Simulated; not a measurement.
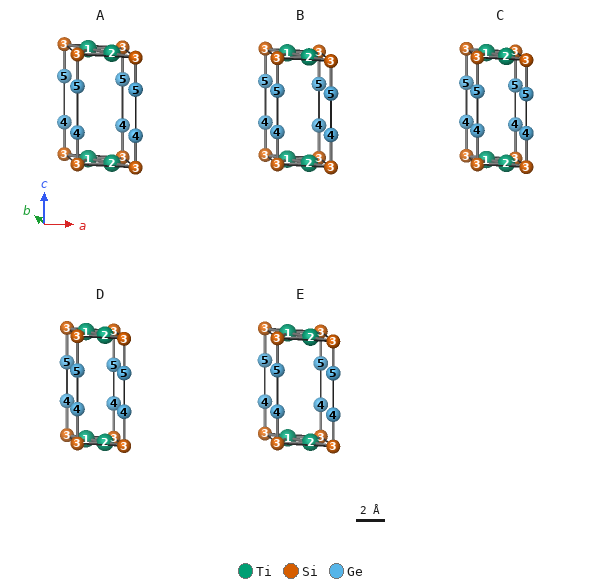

5 geometries from one relaxation of a crystal of Ti₂SiGe₂ (a generated structure, set up in P6/mmm) (coarse preliminary run), in shuffled order. Style: ball-and-stick. Shown: the cell of the calculation, slightly off an axis.

Level of theory: DFT PBE, scalar-relativistic, plane waves, PAW. (plane-wave cutoff 420 eV; k-point mesh 6 × 6 × 2; occupations gaussian; smearing width 0.1 eV; no spin polarisation; cell and atoms relaxed; force threshold 0.04 eV/Å; at most 70 steps)

### Order the frames from highest to lowest energy.

D, C, B, E, A. They are steps 0, 1, 3, 4, 10, at +1876 meV per atom, +1077 meV per atom, +230 meV per atom, +102 meV per atom relative to the last. Over 8 accepted moves (10 points after the start) the energy falls by 1876 meV per atom. Largest force component: 0.83 eV/Å at the start, 0.0043 eV/Å at the end. The pressure goes from 58.88 to −0.11 GPa. The SCF was repeated twice at an unchanged geometry on a basis and grid sized afresh for the cell, which shifted the energy by 69.5 meV per atom at most. The largest moves relative to the cell, 0.24 Å, are those of Ge4 and Ge5. Ge5 goes along +c. Ti and Si stay in place. The volume changes by +58.9 %, with a = b 3.558 → 4.429 Å (+24.5 %), c 7.905 → 8.107 Å (+2.6 %). Near-neighbour distances that change, for instance: Ti1–Ti2 2.054 → 2.557 Å, Ti1–Si3 2.054 → 2.557 Å, Si3–Ge4 2.529 → 2.353 Å. The space group stays P6/mmm (No. 191). The run took 35 s on 1 thread of Arm Neoverse V2, on a shared host, peak memory 0.42 GiB.

Limits of the set-up: the k-point mesh may be coarse for a cell with partly filled bands.
